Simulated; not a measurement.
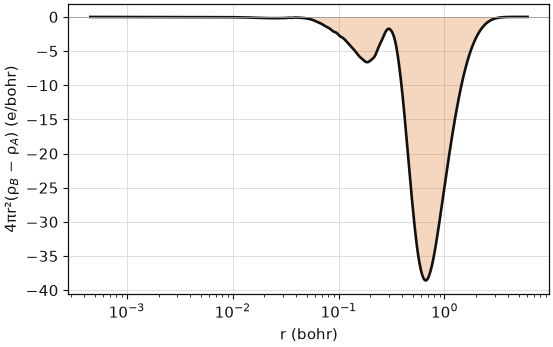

Two charge states of roentgenium were computed: Rg³⁸⁺ in [Kr] 4d10 4f14 5s2 5p5 5d6 (5p1/2: 2, 5p3/2: 3, 5d3/2: 4, 5d5/2: 2); Rg⁶⁺ in [Rn] 5f14 6d4 7s1 (6d3/2: 4). Level of theory: Dirac Kohn-Sham, relativistic LDA (MacDonald-Vosko exchange, VWN5 correlation), spin-unpolarised, spherical densities, finite nucleus. Computed with the in-house radial solver.

The plot shows the radial density of run B less that of run A; on the logarithmic r axis, areas aren't charges.

> Which run is A and which is B? Where does the charge move?

A is Rg⁶⁺ in [Rn] 5f14 6d4 7s1 (6d3/2: 4); B is Rg³⁸⁺ in [Kr] 4d10 4f14 5s2 5p5 5d6 (5p1/2: 2, 5p3/2: 3, 5d3/2: 4, 5d5/2: 2). B holds hardly more charge than A anywhere and 32 electrons fewer where it is negative (most at r = 0.67 bohr), a net change of −32. The energy of B less that of A is 18.78 keV.

Timing: of two timed runs behind this, the shorter took 0.13 s of wall time and the longer 0.19 s, on one thread (processor not recorded).
